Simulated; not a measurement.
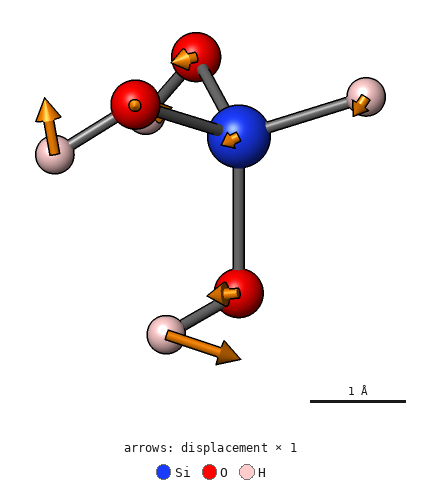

This is a relaxation of SiH$_{4}$O$_{3}$. The starting structure is drawn; orange arrows show the displacements, at their true length. The two geometries are superimposed by the best rigid fit.

The picture is a ball-and-stick view, seen from a free direction.

The run prepares the start of a later molecular dynamics calculation, from a guessed geometry.

Method: RKS PBE0-D4/def2-SVP. Settings: no spin polarisation; force threshold 0.02 eV/Å; at most 40 steps.

**Which element moves most?**

Hydrogen: up to 0.84 Å, against 0.37 Å for oxygen.

**What happened in the run?**

An H atom moves most after the best rigid fit: 0.84 Å. By element the largest moves are H 0.84 Å, O 0.37 Å, Si 0.22 Å. Some distances before and after: H–O 1.010 → 0.961 Å, O–Si 1.679 → 1.651 Å, H–Si 1.460 → 1.481 Å. Among the angles between lasting bonds that change: Si–O–H 109.5° → 117.5°, Si–O–H 109.5° → 116.0°, Si–O–H 109.5° → 115.2°. Among other motions, groups turn about O–Si by about 80°, O–Si by about 45°, O–Si by about 35°. The energy falls by 37.4 kJ/mol in 12 accepted moves (15 points after the start). The largest force component goes from 2 to 0.018 eV/Å. The line search rejected the trial steps at points 8, 10, 14 of the run, counted from 0.

Run time: the PBE0-D4/def2-SVP relaxation behind this (8 atoms in its input) needed 47 s on one thread of Arm Neoverse V1, with a peak memory of 0.15 GiB. Command: `dft run input.yaml --threads 1 --pin off --max-ram 2048MiB --backend cpu --events-out ev --progress --plain --runs-dir out`. The host was shared with other jobs. The program was a development build.
